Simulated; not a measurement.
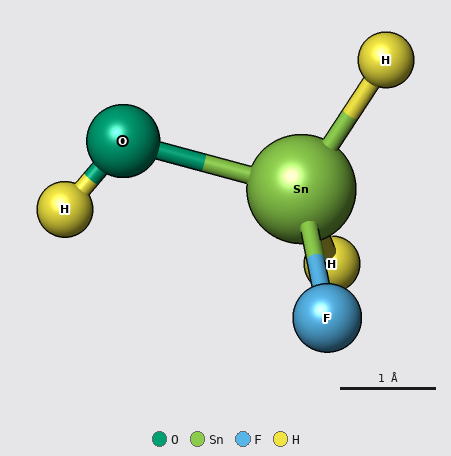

The structure as given in the input (ball-and-stick view, seen at a tilt). Sticks mark near contacts. Bond lengths as drawn: F–Sn 1.92 Å, H–O 0.96 Å, H–Sn 1.69 to 1.70 Å and O–Sn 1.95 Å.

**Run report: SnH₃OF (charge −1), geometry relaxation**

The run: geometry relaxation of SnH₃OF, charge −1, multiplicity 2. Method and program: wB97X-V/def2-SVP, UKS, core potentials def2-SVP.

The geometry comes from this level: PBE0-D4/def2-TZVP. Figures and captions count atoms from 1; the log counts them from 0 in places.

## Log
```
The last accepted step is kept in runs//last_step.txt (removed where the run ends without a failure and the disk answers)
Functional definition: wB97X-V
  name "wB97X-V"
  parameter omega = 0.3/bohr
  parameter cx = 0.167
  parameter cx1 = 0.603
  parameter cx2 = 1.194
  parameter css0 = 0.556
  parameter css1 = -0.257
  parameter cos0 = 1.219
  parameter cos1 = -1.850
  parameter b = 6.0
  parameter c = 0.01
  exchange = spin_sum(e_x_unif_sr(omega)*poly(b97_u_x, 1 - cx, cx1, cx2)) + cx*exact_x_sr(omega) + exact_x_lr(omega)
  correlation = spin_sum(e_c_pw_same_spin*poly(b97_u_same, css0, css1))
      + integral(e_c_pw_opposite_spin*poly(b97_u_opposite, cos0, cos1)) + vv10(b, c)
814 factors; integrals over basis functions are off by at most 2.7e-4 eV
223 factors; integrals over basis functions are off by at most 5.6e-7 eV
mean field evaluation 1: about -10635.1153 eV, gradient 1.8e1 eV
mean field evaluation 2: about -10635.0974 eV, gradient 2.0e1 eV
mean field evaluation 4: about -10636.5236 eV, gradient 5.8e-1 eV
mean field evaluation 8: about -10636.5609 eV, gradient 1.5e-1 eV
mean field evaluation 16: about -10636.5715 eV, gradient 4.1e-2 eV
mean field evaluation 32: about -10636.5278 eV, gradient 1.6e-1 eV
mean field -10636.57416736 eV, -390.8868909217 hartree, gradient 4.7e-6 eV, S^2 0.752370; 4 other end points of the search recorded, 0 dependent functions left out
the calculation of the forces begins
reference -10636.57416724 eV, -390.8868909172 hartree; 22, 21 occupied and 47, 48 virtual orbitals, 814 factors
relax step   1: F+E_penalty+E_count = -10636.57416736 eV  Δ(F+E_penalty+E_count) = +0.000e0 eV  max|allowed force component| = 3.314e0 eV/Å  Δτ_max = 0.0000 Å  (143 SCF iters, accepted)
these checks for a lower state are left out or cut short: starts, cluster_reference, orbital_swaps, neighbouring_geometries, increment
814 factors; integrals over basis functions are off by at most 3.4e-4 eV
223 factors; integrals over basis functions are off by at most 6.3e-7 eV
mean field -10637.63491752 eV, -390.9258727710 hartree, gradient 1.7e-5 eV, S^2 0.756817; 0 other end points of the search recorded, 0 dependent functions left out
[... from here on the field's lines of each further geometry are left out, up to the last ...]
relax step   2: F+E_penalty+E_count = -10637.63491752 eV  Δ(F+E_penalty+E_count) = -1.061e0 eV  max|allowed force component| = 1.713e0 eV/Å  Δτ_max = 0.1933 Å  (48 SCF iters, accepted)
relax step   3: F+E_penalty+E_count = -10638.02646754 eV  Δ(F+E_penalty+E_count) = -3.916e-1 eV  max|allowed force component| = 1.320e0 eV/Å  Δτ_max = 0.1949 Å  (45 SCF iters, accepted)
relax step   4: F+E_penalty+E_count = -10638.20436873 eV  Δ(F+E_penalty+E_count) = -1.779e-1 eV  max|allowed force component| = 2.307e0 eV/Å  Δτ_max = 0.1950 Å  (37 SCF iters, accepted)
relax step   5: F+E_penalty+E_count = -10638.37554584 eV  Δ(F+E_penalty+E_count) = -1.712e-1 eV  max|allowed force component| = 5.734e-1 eV/Å  Δτ_max = 0.1608 Å  (37 SCF iters, accepted)
relax step   6: F+E_penalty+E_count = -10638.41875431 eV  Δ(F+E_penalty+E_count) = -4.321e-2 eV  max|allowed force component| = 2.552e-1 eV/Å  Δτ_max = 0.0967 Å  (36 SCF iters, accepted)
relax step   7: F+E_penalty+E_count = -10638.43522659 eV  Δ(F+E_penalty+E_count) = -1.647e-2 eV  max|allowed force component| = 1.170e-1 eV/Å  Δτ_max = 0.1138 Å  (36 SCF iters, accepted)
relax step   8: F+E_penalty+E_count = -10638.43941490 eV  Δ(F+E_penalty+E_count) = -4.188e-3 eV  max|allowed force component| = 1.073e-1 eV/Å  Δτ_max = 0.0302 Å  (35 SCF iters, accepted)
relax step   9: F+E_penalty+E_count = -10638.44041164 eV  Δ(F+E_penalty+E_count) = -9.967e-4 eV  max|allowed force component| = 1.452e-1 eV/Å  Δτ_max = 0.0551 Å  (34 SCF iters, accepted)
relax step  10: F+E_penalty+E_count = -10638.44125610 eV  Δ(F+E_penalty+E_count) = -8.445e-4 eV  max|allowed force component| = 3.864e-2 eV/Å  Δτ_max = 0.0217 Å  (36 SCF iters, accepted)
relax step  11: F+E_penalty+E_count = -10638.44163517 eV  Δ(F+E_penalty+E_count) = -3.791e-4 eV  max|allowed force component| = 1.186e-1 eV/Å  Δτ_max = 0.0168 Å  (35 SCF iters, accepted)
relax step  12: F+E_penalty+E_count = -10638.44178150 eV  Δ(F+E_penalty+E_count) = -1.463e-4 eV  max|allowed force component| = 1.410e-2 eV/Å  Δτ_max = 0.0041 Å  (29 SCF iters, accepted)
relax step  13: F+E_penalty+E_count = -10638.44182581 eV  Δ(F+E_penalty+E_count) = -4.431e-5 eV  max|allowed force component| = 1.394e-2 eV/Å  Δτ_max = 0.0068 Å  (30 SCF iters, accepted)
the calculation of the forces begins
reference -10638.44184881 eV, -390.9555269488 hartree; 22, 21 occupied and 47, 48 virtual orbitals, 814 factors
relax step  14: F+E_penalty+E_count = -10638.44185012 eV  Δ(F+E_penalty+E_count) = -2.431e-5 eV  max|allowed force component| = 9.746e-3 eV/Å  Δτ_max = 0.0079 Å  (30 SCF iters, accepted)
```

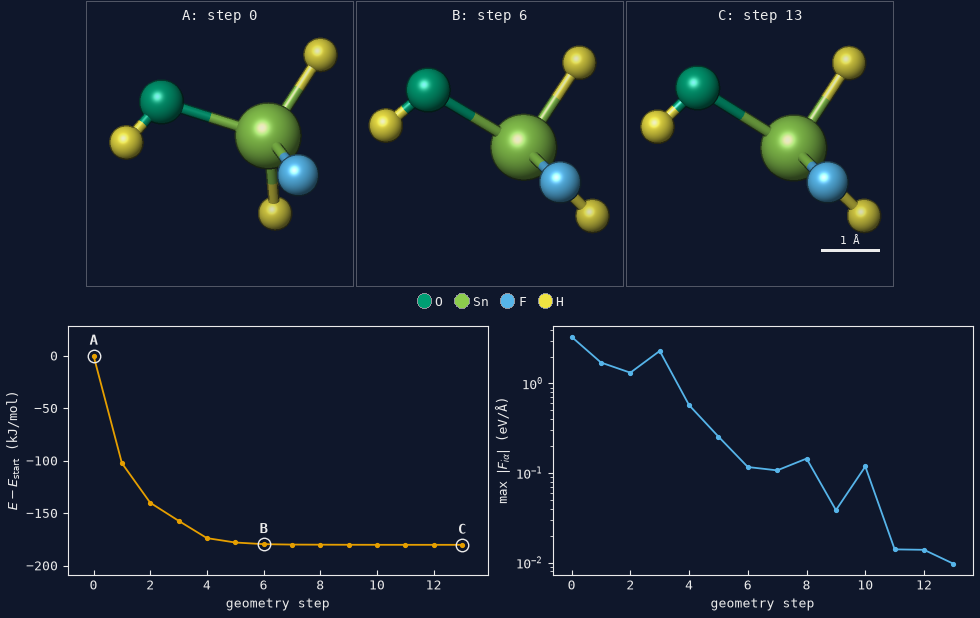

Frames of the relaxation (ball-and-stick view, seen at a tilt) above the curves, on which the letters mark them (the first geometry is step 0 here and step 1 in the log).

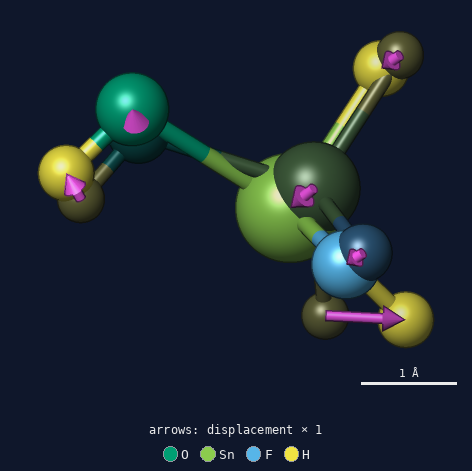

Start (faint) and end (solid) with the displacements as pink arrows, at true length (ball-and-stick view, seen at a tilt). The two geometries are laid on each other by the best rigid fit. The atom that moves furthest after the best rigid fit is H5 (0.85 Å). By element the largest moves are H 0.85 Å, O 0.43 Å, Sn 0.39 Å, F 0.25 Å. Distances before and after: Sn2–H5 1.701 → 1.881 Å, O1–Sn2 1.948 → 2.110 Å, Sn2–H6 1.692 → 1.767 Å, Sn2–F3 1.922 → 1.994 Å. Among the angles that change: O1–Sn2–H5 111.8° → 168.2°, H5–Sn2–H6 120.8° → 96.5°, F3–Sn2–H5 104.3° → 91.1°. The energy falls by 180.2 kJ/mol in 13 geometry steps. Largest force component: 3.3 eV/Å at the start, 0.0097 eV/Å at the end. (Atoms are counted from 1 in the order of the input.)

```
814 factors; integrals over basis functions are off by at most 3.1e-4 eV
223 factors; integrals over basis functions are off by at most 6.3e-7 eV
mean field -10638.44185012 eV, -390.9555269969 hartree, gradient 2.3e-5 eV, S^2 0.758828; 1 other end points of the search recorded, 0 dependent functions left out
the calculation of the forces begins
reference -10638.44184881 eV, -390.9555269488 hartree; 22, 21 occupied and 47, 48 virtual orbitals, 814 factors
Total energy: -10638.44184881 eV, -390.9555269488 hartree
Atom 0 at    -1.567963    -0.686464    -0.238915 Å, force     0.000678     0.001406    -0.006585 eV/Å
Atom 1 at     0.219115     0.420780    -0.057888 Å, force    -0.009746     0.006591     0.001712 eV/Å
Atom 2 at     1.330869    -1.229856     0.064642 Å, force     0.005450    -0.001752     0.002336 eV/Å
Atom 3 at    -1.644261    -0.853942    -1.188689 Å, force    -0.000162    -0.000169     0.006284 eV/Å
Atom 4 at     1.757112     1.482504    -0.271136 Å, force     0.000430    -0.002935     0.001474 eV/Å
Atom 5 at    -0.052872     0.802877     1.645885 Å, force     0.003350    -0.003142    -0.005221 eV/Å
Dipole moment:    -0.172466     0.254148    -0.354173 e Å
```

## Trajectory as extended XYZ (Å, eV, eV/Å), 14 frames, from step=1 to step=14
```
6
Properties=species:S:1:pos:R:3:forces:R:3 step=1 energy=-10636.57417
O    -1.4144   -0.3330   -0.4250   -3.3139  -0.9116   0.3278
Sn    0.3023    0.2559    0.2837   -0.6130   1.1875  -0.6789
F     1.4091   -1.3151    0.3021    1.4058  -1.2100   0.3661
H    -1.3686   -0.6857   -1.3167    0.1957  -0.4174  -1.2006
H     1.0961    1.3171   -0.7821    1.6094   0.9679  -0.0124
H     0.0175    0.6967    1.8919    0.7160   0.3836   1.1980
6
Properties=species:S:1:pos:R:3:forces:R:3 step=2 energy=-10637.63492
O    -1.5788   -0.4314   -0.4504   -1.7127  -1.1793  -0.5726
Sn    0.2066    0.2587    0.2177    0.2957   0.7308  -0.2146
F     1.4535   -1.2902    0.3387    0.1753  -0.1925   0.1447
H    -1.4296   -0.7219   -1.3757   -0.0311   0.1256   0.2806
H     1.2638    1.3931   -0.7251    0.9706   0.4965   0.0951
H     0.1265    0.7277    1.9486    0.3021   0.0189   0.2668
6
Properties=species:S:1:pos:R:3:forces:R:3 step=3 energy=-10638.02647
O    -1.6818   -0.5862   -0.4207    0.1908  -0.6963  -1.1197
Sn    0.1568    0.3093    0.1506    0.4416   0.3479   0.0975
F     1.4214   -1.2625    0.3508   -0.4730   0.3301  -0.1261
H    -1.4643   -0.7152   -1.3903   -0.4298   0.1802   1.3195
H     1.4401    1.4667   -0.6865    0.3034  -0.0417   0.3050
H     0.1698    0.7238    1.9500   -0.0330  -0.1202  -0.4762
6
Properties=species:S:1:pos:R:3:forces:R:3 step=4 energy=-10638.20437
O    -1.6462   -0.7653   -0.3524    0.7789   0.3322  -2.0865
Sn    0.1398    0.3922    0.0875    0.2000  -0.2399   0.0601
F     1.3442   -1.2091    0.3061   -0.3151   0.2685  -0.2198
H    -1.5484   -0.6882   -1.3706   -0.3857  -0.2237   2.3073
H     1.5974    1.4727   -0.5747   -0.1079  -0.1807   0.2462
H     0.1552    0.7336    1.8580   -0.1702   0.0435  -0.3072
6
Properties=species:S:1:pos:R:3:forces:R:3 step=5 energy=-10638.37555
O    -1.5759   -0.7171   -0.3164   -0.0047  -0.1388  -0.3346
Sn    0.1865    0.4117    0.0267    0.1418  -0.1279  -0.4768
F     1.3555   -1.1988    0.2465   -0.1174   0.0724  -0.1645
H    -1.6640   -0.7657   -1.2900    0.1292   0.1108   0.5734
H     1.6843    1.4893   -0.4516   -0.0061  -0.0743   0.1722
H     0.0556    0.7165    1.7388   -0.1428   0.1578   0.2304
6
Properties=species:S:1:pos:R:3:forces:R:3 step=6 energy=-10638.41875
O    -1.5313   -0.7382   -0.2604   -0.1302  -0.0337  -0.2180
Sn    0.2005    0.4273   -0.0473    0.0608  -0.1391   0.2552
F     1.3276   -1.2011    0.1763    0.0832  -0.0220  -0.1538
H    -1.6529   -0.7571   -1.2227   -0.0386  -0.0328   0.1471
H     1.7191    1.4722   -0.3738    0.0567   0.0387   0.0457
H    -0.0210    0.7328    1.6819   -0.0320   0.1889  -0.0762
6
Properties=species:S:1:pos:R:3:forces:R:3 step=7 energy=-10638.43523
O    -1.5234   -0.7705   -0.2509   -0.0993  -0.0233   0.0085
Sn    0.2161    0.3906   -0.0465    0.0983   0.1170  -0.0322
F     1.3661   -1.2332    0.0952   -0.0263   0.0368   0.0521
H    -1.6964   -0.7547   -1.2025    0.0200  -0.0200   0.0164
H     1.7376    1.4687   -0.2900   -0.0101  -0.0107  -0.0003
H    -0.0579    0.8351    1.6486    0.0174  -0.0997  -0.0445
6
Properties=species:S:1:pos:R:3:forces:R:3 step=8 energy=-10638.43942
O    -1.5381   -0.7485   -0.2473   -0.0555   0.0075  -0.1073
Sn    0.2124    0.4065   -0.0511    0.0753   0.0083   0.0061
F     1.3564   -1.2189    0.1053   -0.0100  -0.0040  -0.0033
H    -1.6836   -0.7779   -1.2051    0.0195  -0.0156   0.1073
H     1.7450    1.4688   -0.2981   -0.0232   0.0107   0.0004
H    -0.0503    0.8059    1.6502   -0.0061  -0.0070  -0.0032
6
Properties=species:S:1:pos:R:3:forces:R:3 step=9 energy=-10638.44041
O    -1.5582   -0.7120   -0.2450   -0.0004   0.0085   0.0824
Sn    0.2144    0.4148   -0.0495   -0.0701   0.1408  -0.0333
F     1.3381   -1.2169    0.0798    0.0776  -0.1452   0.0168
H    -1.6552   -0.8249   -1.1994   -0.0049  -0.0118  -0.0646
H     1.7502    1.4692   -0.2863    0.0052   0.0227   0.0044
H    -0.0472    0.8057    1.6542   -0.0075  -0.0150  -0.0057
6
Properties=species:S:1:pos:R:3:forces:R:3 step=10 energy=-10638.44126
O    -1.5595   -0.7020   -0.2390   -0.0109   0.0170   0.0013
Sn    0.2211    0.4144   -0.0611   -0.0105   0.0027   0.0240
F     1.3345   -1.2313    0.0852    0.0386  -0.0096  -0.0157
H    -1.6560   -0.8297   -1.1925   -0.0090  -0.0143  -0.0199
H     1.7520    1.4900   -0.2803   -0.0073  -0.0183   0.0017
H    -0.0501    0.7944    1.6416   -0.0010   0.0225   0.0085
6
Properties=species:S:1:pos:R:3:forces:R:3 step=11 energy=-10638.44163
O    -1.5678   -0.6906   -0.2386   -0.0043  -0.0157  -0.1186
Sn    0.2199    0.4167   -0.0589   -0.0188   0.0284   0.0054
F     1.3357   -1.2284    0.0738    0.0196  -0.0299  -0.0030
H    -1.6498   -0.8453   -1.1923    0.0069   0.0149   0.1151
H     1.7543    1.4843   -0.2745   -0.0014  -0.0027  -0.0003
H    -0.0503    0.7992    1.6444   -0.0020   0.0050   0.0014
6
Properties=species:S:1:pos:R:3:forces:R:3 step=12 energy=-10638.44178
O    -1.5677   -0.6915   -0.2403    0.0045  -0.0021   0.0079
Sn    0.2197    0.4151   -0.0583    0.0003   0.0141   0.0014
F     1.3395   -1.2290    0.0752   -0.0031  -0.0077  -0.0019
H    -1.6516   -0.8423   -1.1920   -0.0015  -0.0038  -0.0061
H     1.7528    1.4835   -0.2755    0.0017   0.0003   0.0008
H    -0.0506    0.8002    1.6447   -0.0019  -0.0009  -0.0021
6
Properties=species:S:1:pos:R:3:forces:R:3 step=13 energy=-10638.44183
O    -1.5676   -0.6903   -0.2392    0.0050   0.0036   0.0021
Sn    0.2188    0.4183   -0.0590    0.0014   0.0112   0.0139
F     1.3356   -1.2283    0.0697    0.0006  -0.0090  -0.0012
H    -1.6488   -0.8476   -1.1901   -0.0024  -0.0041  -0.0044
H     1.7559    1.4820   -0.2722   -0.0039   0.0001  -0.0025
H    -0.0519    0.8019    1.6448   -0.0007  -0.0019  -0.0079
6
Properties=species:S:1:pos:R:3:forces:R:3 step=14 energy=-10638.44185
O    -1.5680   -0.6865   -0.2389    0.0007   0.0014  -0.0066
Sn    0.2191    0.4208   -0.0579   -0.0097   0.0066   0.0017
F     1.3309   -1.2299    0.0646    0.0054  -0.0018   0.0023
H    -1.6443   -0.8539   -1.1887   -0.0002  -0.0002   0.0063
H     1.7571    1.4825   -0.2711    0.0004  -0.0029   0.0015
H    -0.0529    0.8029    1.6459    0.0034  -0.0031  -0.0052
```

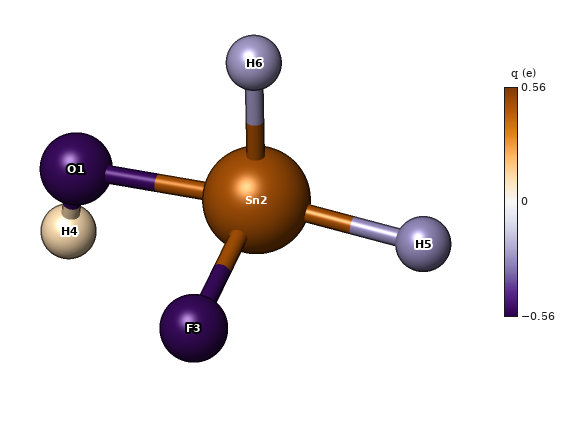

Mulliken charges, as the colour of each atom (ball-and-stick view, seen at a tilt; atoms are numbered from 1 in the order of the input). By element: O −0.53, Sn +0.48, F −0.53 and H −0.28 to +0.12 e.

This output came from the following input.

## Input file
```yaml
crystal:
  periodic: [false, false, false]
  atoms:
    - {symbol: O, position_ang: [-1.414400, -0.333000, -0.425000]}
    - {symbol: Sn, position_ang: [0.302300, 0.255900, 0.283700]}
    - {symbol: F, position_ang: [1.409100, -1.315100, 0.302100]}
    - {symbol: H, position_ang: [-1.368600, -0.685700, -1.316700]}
    - {symbol: H, position_ang: [1.096100, 1.317100, -0.782100]}
    - {symbol: H, position_ang: [0.017500, 0.696700, 1.891900]}
basis:
  gaussian:
    orbitals: def2-SVP
relax: {}
total_charge: -1
hamiltonian:
  xc: {name: wB97X-V}
magnetization:
  spin_polarized: true
  initial_magnetization: 1
```

Command:
```bash
dft run in.yaml --threads 1 --pin off --max-ram 3480MiB --events-out events.jsonl --progress --plain --runs-dir runs
```

## Key numbers

```csv
quantity,value
outcome,converged
total energy,−390.955527 hartree
basis functions,69
largest force,0.012 eV/Å
⟨S²⟩,0.759
SCF solution under orbital rotations,stable
hardware,"1 thread of Intel Xeon (Sapphire Rapids), 32 GiB of memory available, shared host"
wall time,2.3 min
peak memory,0.33 GiB
```
